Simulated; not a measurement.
## Run report: SiHCl₃, molecular dynamics (part 1 of 3)

System: SiHCl₃.
Method: RKS B3LYP/def2-SVP.

It belongs to a series of runs on one base structure; here: dynamics from the highest image of the converged band.

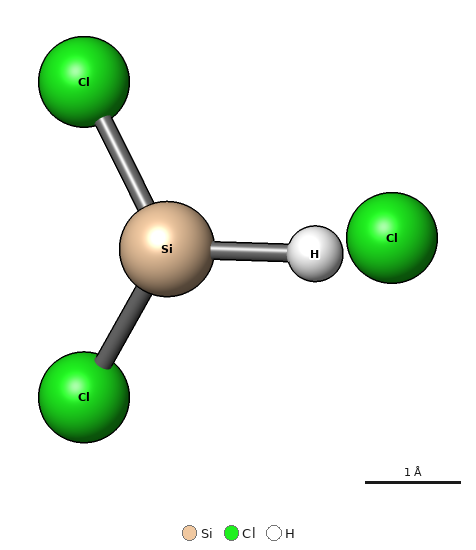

Fig. 1: The starting structure (ball-and-stick view, seen on its broad side). Bond lengths as drawn: Cl–Si 2.07 Å and H–Si 1.62 Å.

### Key numbers

```csv
quantity,value
outcome,finished
mean temperature over the second half,3535 K
trajectory,"200 steps, 100 fs"
ensemble,nve
temperature in the input,300.0 K
time step,0.5 fs
potential energy (last step),−45451.6282 eV
mean-field energy (last step),−45451.6282 eV
largest force (length of the vector) (last step),4.258 eV/Å
hardware,"1 thread of Arm Neoverse V1, 24 GiB of memory available, shared host"
wall time,8.8 min
peak memory,0.18 GiB
```

So short a trajectory is not equilibrated.

### The input
```yaml
crystal:
  periodic: [false, false, false]
  atoms:
    - { symbol: Si, position_ang: [0.200975, 0.0, -0.4994] }
    - { symbol: Cl, position_ang: [1.157757, 0.0, 1.885625] }
    - { symbol: H, position_ang: [1.598627, 0.0, 0.309857] }
    - { symbol: Cl, position_ang: [-1.018279, 1.671663, -0.522141] }
    - { symbol: Cl, position_ang: [-1.01828, -1.671663, -0.522142] }
basis:
  gaussian: { orbitals: def2-SVP }
hamiltonian:
  xc: b3lyp
md:
  timestep: 0.5
  n_steps: 200
  ensemble: nve
  temperature: 300.0
  initial_velocities: maxwell_boltzmann
  seed: 3185
```

Launched with:
```bash
dft run input.yaml --threads 1 --pin off --max-ram 2048MiB --backend cpu --events-out ev --progress --plain --runs-dir out
```

### The program's output
```
Engine: dft, aarch64-unknown-linux-gnu
Functional definition: B3LYP
  parameter a0 = 0.2
  parameter ax = 0.72
  parameter ac = 0.81
  exchange = (1 - a0 - ax)*slater_x + ax*b88_x + a0*exact_x
  correlation = (1 - ac)*vwn_rpa_c + ac*lyp_c
747 factors; integrals over basis functions are off by at most 2.1e-4 eV
mean field evaluation 1: about -45449.2150 eV, gradient 1.8e1 eV
mean field evaluation 2: about -45446.1697 eV, gradient 3.6e1 eV
mean field evaluation 4: about -45450.2828 eV, gradient 1.6e0 eV
mean field evaluation 8: about -45450.2916 eV, gradient 1.4e-2 eV
mean field -45450.29161833 eV, -1670.2674096596 hartree, gradient 4.8e-5 eV, S^2 0.000000; 0 other end points of the search recorded, 0 dependent functions left out
the calculation of the forces begins
reference -45450.29183670 eV, -1670.2674176844 hartree; 33, 33 occupied and 44, 44 virtual orbitals, 747 factors
md step     0: t =     0.00 fs  T =   300.0 K  F+E_penalty+E_count = -45450.29161833 eV  E_kin = 0.116334 eV  conserved = -45450.17528434 eV  (26 SCF iters)
these checks for a lower state are left out or cut short: starts, cluster_reference, orbital_swaps, neighbouring_geometries, increment
747 factors; integrals over basis functions are off by at most 2.1e-4 eV
mean field evaluation 16: about -45450.2909 eV, gradient 3.4e-1 eV
mean field -45450.29166543 eV, -1670.2674113904 hartree, gradient 2.4e-5 eV, S^2 0.000000; 0 other end points of the search recorded, 0 dependent functions left out
the calculation of the forces begins
reference -45450.29188383 eV, -1670.2674194163 hartree; 33, 33 occupied and 44, 44 virtual orbitals, 747 factors
md step     1: t =     0.50 fs  T =   300.1 K  F+E_penalty+E_count = -45450.29166543 eV  E_kin = 0.116381 eV  conserved = -45450.17528427 eV  (23 SCF iters)
[... from here on the SCF iterations and repeated set-up lines of each step are left out, up to the last step ...]
md step     2: t =     1.00 fs  T =   299.9 K  F+E_penalty+E_count = -45450.29158572 eV  E_kin = 0.116302 eV  conserved = -45450.17528348 eV  (23 SCF iters)
md step     3: t =     1.50 fs  T =   299.4 K  F+E_penalty+E_count = -45450.29139255 eV  E_kin = 0.116111 eV  conserved = -45450.17528171 eV  (22 SCF iters)
md step     4: t =     2.00 fs  T =   298.7 K  F+E_penalty+E_count = -45450.29111215 eV  E_kin = 0.115833 eV  conserved = -45450.17527934 eV  (23 SCF iters)
md step     5: t =     2.50 fs  T =   297.9 K  F+E_penalty+E_count = -45450.29078308 eV  E_kin = 0.115507 eV  conserved = -45450.17527640 eV  (22 SCF iters)
md step     6: t =     3.00 fs  T =   297.0 K  F+E_penalty+E_count = -45450.29045614 eV  E_kin = 0.115184 eV  conserved = -45450.17527243 eV  (22 SCF iters)
md step     7: t =     3.50 fs  T =   296.4 K  F+E_penalty+E_count = -45450.29019552 eV  E_kin = 0.114928 eV  conserved = -45450.17526769 eV  (23 SCF iters)
md step     8: t =     4.00 fs  T =   296.1 K  F+E_penalty+E_count = -45450.29007759 eV  E_kin = 0.114815 eV  conserved = -45450.17526216 eV  (23 SCF iters)
md step     9: t =     4.50 fs  T =   296.4 K  F+E_penalty+E_count = -45450.29019100 eV  E_kin = 0.114935 eV  conserved = -45450.17525588 eV  (24 SCF iters)
md step    10: t =     5.00 fs  T =   297.6 K  F+E_penalty+E_count = -45450.29063649 eV  E_kin = 0.115388 eV  conserved = -45450.17524881 eV  (23 SCF iters)
md step    11: t =     5.50 fs  T =   299.9 K  F+E_penalty+E_count = -45450.29152726 eV  E_kin = 0.116286 eV  conserved = -45450.17524092 eV  (23 SCF iters)
md step    12: t =     6.00 fs  T =   303.7 K  F+E_penalty+E_count = -45450.29298967 eV  E_kin = 0.117758 eV  conserved = -45450.17523201 eV  (24 SCF iters)
md step    13: t =     6.50 fs  T =   309.3 K  F+E_penalty+E_count = -45450.29516522 eV  E_kin = 0.119943 eV  conserved = -45450.17522213 eV  (24 SCF iters)
md step    14: t =     7.00 fs  T =   317.2 K  F+E_penalty+E_count = -45450.29821239 eV  E_kin = 0.123001 eV  conserved = -45450.17521095 eV  (24 SCF iters)
md step    15: t =     7.50 fs  T =   327.8 K  F+E_penalty+E_count = -45450.30231066 eV  E_kin = 0.127112 eV  conserved = -45450.17519835 eV  (25 SCF iters)
md step    16: t =     8.00 fs  T =   341.6 K  F+E_penalty+E_count = -45450.30766433 eV  E_kin = 0.132480 eV  conserved = -45450.17518390 eV  (25 SCF iters)
md step    17: t =     8.50 fs  T =   359.3 K  F+E_penalty+E_count = -45450.31450820 eV  E_kin = 0.139341 eV  conserved = -45450.17516729 eV  (25 SCF iters)
md step    18: t =     9.00 fs  T =   381.6 K  F+E_penalty+E_count = -45450.32311337 eV  E_kin = 0.147965 eV  conserved = -45450.17514841 eV  (26 SCF iters)
md step    19: t =     9.50 fs  T =   409.2 K  F+E_penalty+E_count = -45450.33379230 eV  E_kin = 0.158666 eV  conserved = -45450.17512653 eV  (25 SCF iters)
md step    20: t =    10.00 fs  T =   443.0 K  F+E_penalty+E_count = -45450.34690570 eV  E_kin = 0.171804 eV  conserved = -45450.17510164 eV  (25 SCF iters)
md step    21: t =    10.50 fs  T =   484.3 K  F+E_penalty+E_count = -45450.36286637 eV  E_kin = 0.187793 eV  conserved = -45450.17507364 eV  (26 SCF iters)
md step    22: t =    11.00 fs  T =   534.1 K  F+E_penalty+E_count = -45450.38214227 eV  E_kin = 0.207100 eV  conserved = -45450.17504262 eV  (25 SCF iters)
md step    23: t =    11.50 fs  T =   593.8 K  F+E_penalty+E_count = -45450.40525700 eV  E_kin = 0.230248 eV  conserved = -45450.17500889 eV  (24 SCF iters)
md step    24: t =    12.00 fs  T =   664.8 K  F+E_penalty+E_count = -45450.43278688 eV  E_kin = 0.257814 eV  conserved = -45450.17497307 eV  (24 SCF iters)
md step    25: t =    12.50 fs  T =   748.9 K  F+E_penalty+E_count = -45450.46535350 eV  E_kin = 0.290417 eV  conserved = -45450.17493618 eV  (25 SCF iters)
md step    26: t =    13.00 fs  T =   847.7 K  F+E_penalty+E_count = -45450.50361052 eV  E_kin = 0.328711 eV  conserved = -45450.17489975 eV  (25 SCF iters)
md step    27: t =    13.50 fs  T =   962.8 K  F+E_penalty+E_count = -45450.54822305 eV  E_kin = 0.373357 eV  conserved = -45450.17486600 eV  (24 SCF iters)
md step    28: t =    14.00 fs  T =  1096.0 K  F+E_penalty+E_count = -45450.59983700 eV  E_kin = 0.425000 eV  conserved = -45450.17483714 eV  (24 SCF iters)
md step    29: t =    14.50 fs  T =  1248.7 K  F+E_penalty+E_count = -45450.65904092 eV  E_kin = 0.484222 eV  conserved = -45450.17481878 eV  (25 SCF iters)
md step    30: t =    15.00 fs  T =  1422.2 K  F+E_penalty+E_count = -45450.72630610 eV  E_kin = 0.551491 eV  conserved = -45450.17481532 eV  (25 SCF iters)
md step    31: t =    15.50 fs  T =  1617.1 K  F+E_penalty+E_count = -45450.80191918 eV  E_kin = 0.627086 eV  conserved = -45450.17483270 eV  (25 SCF iters)
md step    32: t =    16.00 fs  T =  1833.6 K  F+E_penalty+E_count = -45450.88589799 eV  E_kin = 0.711020 eV  conserved = -45450.17487777 eV  (24 SCF iters)
md step    33: t =    16.50 fs  T =  2070.6 K  F+E_penalty+E_count = -45450.97789901 eV  E_kin = 0.802942 eV  conserved = -45450.17495710 eV  (24 SCF iters)
md step    34: t =    17.00 fs  T =  2326.2 K  F+E_penalty+E_count = -45451.07712853 eV  E_kin = 0.902053 eV  conserved = -45450.17507557 eV  (25 SCF iters)
md step    35: t =    17.50 fs  T =  2596.9 K  F+E_penalty+E_count = -45451.18227744 eV  E_kin = 1.007043 eV  conserved = -45450.17523461 eV  (24 SCF iters)
md step    36: t =    18.00 fs  T =  2878.1 K  F+E_penalty+E_count = -45451.29150326 eV  E_kin = 1.116072 eV  conserved = -45450.17543090 eV  (23 SCF iters)
md step    37: t =    18.50 fs  T =  3163.7 K  F+E_penalty+E_count = -45451.40247813 eV  E_kin = 1.226821 eV  conserved = -45450.17565694 eV  (23 SCF iters)
md step    38: t =    19.00 fs  T =  3446.8 K  F+E_penalty+E_count = -45451.51250293 eV  E_kin = 1.336604 eV  conserved = -45450.17589851 eV  (23 SCF iters)
md step    39: t =    19.50 fs  T =  3720.0 K  F+E_penalty+E_count = -45451.61868884 eV  E_kin = 1.442548 eV  conserved = -45450.17614122 eV  (23 SCF iters)
md step    40: t =    20.00 fs  T =  3976.0 K  F+E_penalty+E_count = -45451.71817000 eV  E_kin = 1.541802 eV  conserved = -45450.17636805 eV  (23 SCF iters)
md step    41: t =    20.50 fs  T =  4208.0 K  F+E_penalty+E_count = -45451.80833659 eV  E_kin = 1.631773 eV  conserved = -45450.17656331 eV  (23 SCF iters)
md step    42: t =    21.00 fs  T =  4410.6 K  F+E_penalty+E_count = -45451.88704299 eV  E_kin = 1.710327 eV  conserved = -45450.17671618 eV  (22 SCF iters)
md step    43: t =    21.50 fs  T =  4579.8 K  F+E_penalty+E_count = -45451.95275651 eV  E_kin = 1.775938 eV  conserved = -45450.17681884 eV  (24 SCF iters)
md step    44: t =    22.00 fs  T =  4713.4 K  F+E_penalty+E_count = -45452.00464176 eV  E_kin = 1.827771 eV  conserved = -45450.17687057 eV  (22 SCF iters)
md step    45: t =    22.50 fs  T =  4811.2 K  F+E_penalty+E_count = -45452.04255958 eV  E_kin = 1.865685 eV  conserved = -45450.17687431 eV  (23 SCF iters)
md step    46: t =    23.00 fs  T =  4874.3 K  F+E_penalty+E_count = -45452.06700377 eV  E_kin = 1.890166 eV  conserved = -45450.17683774 eV  (23 SCF iters)
md step    47: t =    23.50 fs  T =  4905.4 K  F+E_penalty+E_count = -45452.07898340 eV  E_kin = 1.902212 eV  conserved = -45450.17677150 eV  (23 SCF iters)
md step    48: t =    24.00 fs  T =  4907.9 K  F+E_penalty+E_count = -45452.07987266 eV  E_kin = 1.903187 eV  conserved = -45450.17668519 eV  (23 SCF iters)
md step    49: t =    24.50 fs  T =  4885.9 K  F+E_penalty+E_count = -45452.07126241 eV  E_kin = 1.894674 eV  conserved = -45450.17658879 eV  (23 SCF iters)
md step    50: t =    25.00 fs  T =  4843.8 K  F+E_penalty+E_count = -45452.05482215 eV  E_kin = 1.878332 eV  conserved = -45450.17649022 eV  (28 SCF iters)
md step    51: t =    25.50 fs  T =  4785.7 K  F+E_penalty+E_count = -45452.03218711 eV  E_kin = 1.855791 eV  conserved = -45450.17639609 eV  (29 SCF iters)
md step    52: t =    26.00 fs  T =  4715.5 K  F+E_penalty+E_count = -45452.00486836 eV  E_kin = 1.828557 eV  conserved = -45450.17631103 eV  (29 SCF iters)
md step    53: t =    26.50 fs  T =  4636.5 K  F+E_penalty+E_count = -45451.97419051 eV  E_kin = 1.797952 eV  conserved = -45450.17623843 eV  (29 SCF iters)
md step    54: t =    27.00 fs  T =  4551.7 K  F+E_penalty+E_count = -45451.94125102 eV  E_kin = 1.765071 eV  conserved = -45450.17617996 eV  (28 SCF iters)
md step    55: t =    27.50 fs  T =  4463.3 K  F+E_penalty+E_count = -45451.90689882 eV  E_kin = 1.730762 eV  conserved = -45450.17613662 eV  (28 SCF iters)
md step    56: t =    28.00 fs  T =  4372.6 K  F+E_penalty+E_count = -45451.87172320 eV  E_kin = 1.695614 eV  conserved = -45450.17610912 eV  (28 SCF iters)
md step    57: t =    28.50 fs  T =  4280.7 K  F+E_penalty+E_count = -45451.83604941 eV  E_kin = 1.659952 eV  conserved = -45450.17609756 eV  (29 SCF iters)
md step    58: t =    29.00 fs  T =  4187.5 K  F+E_penalty+E_count = -45451.79993950 eV  E_kin = 1.623837 eV  conserved = -45450.17610214 eV  (28 SCF iters)
md step    59: t =    29.50 fs  T =  4092.7 K  F+E_penalty+E_count = -45451.76319424 eV  E_kin = 1.587072 eV  conserved = -45450.17612245 eV  (28 SCF iters)
md step    60: t =    30.00 fs  T =  3995.1 K  F+E_penalty+E_count = -45451.72536054 eV  E_kin = 1.549202 eV  conserved = -45450.17615829 eV  (28 SCF iters)
md step    61: t =    30.50 fs  T =  3892.7 K  F+E_penalty+E_count = -45451.68573948 eV  E_kin = 1.509530 eV  conserved = -45450.17620933 eV  (29 SCF iters)
md step    62: t =    31.00 fs  T =  3783.4 K  F+E_penalty+E_count = -45451.64340214 eV  E_kin = 1.467128 eV  conserved = -45450.17627397 eV  (25 SCF iters)
md step    63: t =    31.50 fs  T =  3664.1 K  F+E_penalty+E_count = -45451.59722544 eV  E_kin = 1.420877 eV  conserved = -45450.17634865 eV  (29 SCF iters)
md step    64: t =    32.00 fs  T =  3531.7 K  F+E_penalty+E_count = -45451.54596560 eV  E_kin = 1.369540 eV  conserved = -45450.17642583 eV  (29 SCF iters)
md step    65: t =    32.50 fs  T =  3383.1 K  F+E_penalty+E_count = -45451.48840263 eV  E_kin = 1.311912 eV  conserved = -45450.17649073 eV  (29 SCF iters)
md step    66: t =    33.00 fs  T =  3215.9 K  F+E_penalty+E_count = -45451.42359768 eV  E_kin = 1.247078 eV  conserved = -45450.17651999 eV  (29 SCF iters)
md step    67: t =    33.50 fs  T =  3029.6 K  F+E_penalty+E_count = -45451.35128924 eV  E_kin = 1.174811 eV  conserved = -45450.17647801 eV  (31 SCF iters)
md step    68: t =    34.00 fs  T =  2826.6 K  F+E_penalty+E_count = -45451.27244333 eV  E_kin = 1.096117 eV  conserved = -45450.17632595 eV  (29 SCF iters)
md step    69: t =    34.50 fs  T =  2614.5 K  F+E_penalty+E_count = -45451.18986517 eV  E_kin = 1.013836 eV  conserved = -45450.17602881 eV  (29 SCF iters)
md step    70: t =    35.00 fs  T =  2406.3 K  F+E_penalty+E_count = -45451.10869609 eV  E_kin = 0.933119 eV  conserved = -45450.17557735 eV  (29 SCF iters)
md step    71: t =    35.50 fs  T =  2221.5 K  F+E_penalty+E_count = -45451.03647707 eV  E_kin = 0.861465 eV  conserved = -45450.17501216 eV  (29 SCF iters)
md step    72: t =    36.00 fs  T =  2083.7 K  F+E_penalty+E_count = -45450.98243480 eV  E_kin = 0.808000 eV  conserved = -45450.17443469 eV  (29 SCF iters)
md step    73: t =    36.50 fs  T =  2016.2 K  F+E_penalty+E_count = -45450.95584026 eV  E_kin = 0.781848 eV  conserved = -45450.17399254 eV  (29 SCF iters)
md step    74: t =    37.00 fs  T =  2036.9 K  F+E_penalty+E_count = -45450.96371397 eV  E_kin = 0.789884 eV  conserved = -45450.17382950 eV  (30 SCF iters)
md step    75: t =    37.50 fs  T =  2152.3 K  F+E_penalty+E_count = -45451.00864558 eV  E_kin = 0.834624 eV  conserved = -45450.17402198 eV  (29 SCF iters)
md step    76: t =    38.00 fs  T =  2354.8 K  F+E_penalty+E_count = -45451.08767878 eV  E_kin = 0.913140 eV  conserved = -45450.17453871 eV  (28 SCF iters)
md step    77: t =    38.50 fs  T =  2624.1 K  F+E_penalty+E_count = -45451.19283943 eV  E_kin = 1.017586 eV  conserved = -45450.17525303 eV  (28 SCF iters)
md step    78: t =    39.00 fs  T =  2932.3 K  F+E_penalty+E_count = -45451.31310593 eV  E_kin = 1.137107 eV  conserved = -45450.17599927 eV  (28 SCF iters)
md step    79: t =    39.50 fs  T =  3250.1 K  F+E_penalty+E_count = -45451.43696704 eV  E_kin = 1.260330 eV  conserved = -45450.17663675 eV  (28 SCF iters)
md step    80: t =    40.00 fs  T =  3552.3 K  F+E_penalty+E_count = -45451.55459989 eV  E_kin = 1.377512 eV  conserved = -45450.17708787 eV  (25 SCF iters)
md step    81: t =    40.50 fs  T =  3821.1 K  F+E_penalty+E_count = -45451.65909373 eV  E_kin = 1.481755 eV  conserved = -45450.17733864 eV  (28 SCF iters)
md step    82: t =    41.00 fs  T =  4046.8 K  F+E_penalty+E_count = -45451.74667999 eV  E_kin = 1.569259 eV  conserved = -45450.17742127 eV  (27 SCF iters)
md step    83: t =    41.50 fs  T =  4226.3 K  F+E_penalty+E_count = -45451.81626499 eV  E_kin = 1.638883 eV  conserved = -45450.17738206 eV  (27 SCF iters)
md step    84: t =    42.00 fs  T =  4361.8 K  F+E_penalty+E_count = -45451.86868837 eV  E_kin = 1.691420 eV  conserved = -45450.17726854 eV  (27 SCF iters)
md step    85: t =    42.50 fs  T =  4458.3 K  F+E_penalty+E_count = -45451.90597645 eV  E_kin = 1.728858 eV  conserved = -45450.17711836 eV  (27 SCF iters)
md step    86: t =    43.00 fs  T =  4522.6 K  F+E_penalty+E_count = -45451.93073806 eV  E_kin = 1.753780 eV  conserved = -45450.17695822 eV  (23 SCF iters)
md step    87: t =    43.50 fs  T =  4561.7 K  F+E_penalty+E_count = -45451.94573169 eV  E_kin = 1.768927 eV  conserved = -45450.17680486 eV  (23 SCF iters)
md step    88: t =    44.00 fs  T =  4582.3 K  F+E_penalty+E_count = -45451.95358629 eV  E_kin = 1.776917 eV  conserved = -45450.17666964 eV  (22 SCF iters)
md step    89: t =    44.50 fs  T =  4590.4 K  F+E_penalty+E_count = -45451.95662596 eV  E_kin = 1.780068 eV  conserved = -45450.17655798 eV  (23 SCF iters)
md step    90: t =    45.00 fs  T =  4591.0 K  F+E_penalty+E_count = -45451.95677449 eV  E_kin = 1.780300 eV  conserved = -45450.17647452 eV  (23 SCF iters)
md step    91: t =    45.50 fs  T =  4587.9 K  F+E_penalty+E_count = -45451.95549896 eV  E_kin = 1.779079 eV  conserved = -45450.17642018 eV  (23 SCF iters)
md step    92: t =    46.00 fs  T =  4583.5 K  F+E_penalty+E_count = -45451.95378851 eV  E_kin = 1.777392 eV  conserved = -45450.17639603 eV  (23 SCF iters)
md step    93: t =    46.50 fs  T =  4579.3 K  F+E_penalty+E_count = -45451.95214499 eV  E_kin = 1.775743 eV  conserved = -45450.17640218 eV  (23 SCF iters)
md step    94: t =    47.00 fs  T =  4575.1 K  F+E_penalty+E_count = -45451.95058839 eV  E_kin = 1.774151 eV  conserved = -45450.17643771 eV  (22 SCF iters)
md step    95: t =    47.50 fs  T =  4570.0 K  F+E_penalty+E_count = -45451.94867449 eV  E_kin = 1.772173 eV  conserved = -45450.17650139 eV  (23 SCF iters)
md step    96: t =    48.00 fs  T =  4561.7 K  F+E_penalty+E_count = -45451.94552063 eV  E_kin = 1.768930 eV  conserved = -45450.17659089 eV  (23 SCF iters)
md step    97: t =    48.50 fs  T =  4546.8 K  F+E_penalty+E_count = -45451.93984750 eV  E_kin = 1.763145 eV  conserved = -45450.17670247 eV  (22 SCF iters)
md step    98: t =    49.00 fs  T =  4521.2 K  F+E_penalty+E_count = -45451.93004385 eV  E_kin = 1.753213 eV  conserved = -45450.17683050 eV  (23 SCF iters)
md step    99: t =    49.50 fs  T =  4480.1 K  F+E_penalty+E_count = -45451.91425974 eV  E_kin = 1.737293 eV  conserved = -45450.17696655 eV  (22 SCF iters)
md step   100: t =    50.00 fs  T =  4418.6 K  F+E_penalty+E_count = -45451.89053461 eV  E_kin = 1.713434 eV  conserved = -45450.17710101 eV  (23 SCF iters)
md step   101: t =    50.50 fs  T =  4331.7 K  F+E_penalty+E_count = -45451.85695480 eV  E_kin = 1.679734 eV  conserved = -45450.17722087 eV  (22 SCF iters)
md step   102: t =    51.00 fs  T =  4215.1 K  F+E_penalty+E_count = -45451.81185038 eV  E_kin = 1.634539 eV  conserved = -45450.17731151 eV  (23 SCF iters)
md step   103: t =    51.50 fs  T =  4065.9 K  F+E_penalty+E_count = -45451.75402404 eV  E_kin = 1.576670 eV  conserved = -45450.17735398 eV  (22 SCF iters)
md step   104: t =    52.00 fs  T =  3882.8 K  F+E_penalty+E_count = -45451.68301419 eV  E_kin = 1.505683 eV  conserved = -45450.17733160 eV  (22 SCF iters)
md step   105: t =    52.50 fs  T =  3667.3 K  F+E_penalty+E_count = -45451.59934337 eV  E_kin = 1.422114 eV  conserved = -45450.17722970 eV  (22 SCF iters)
```
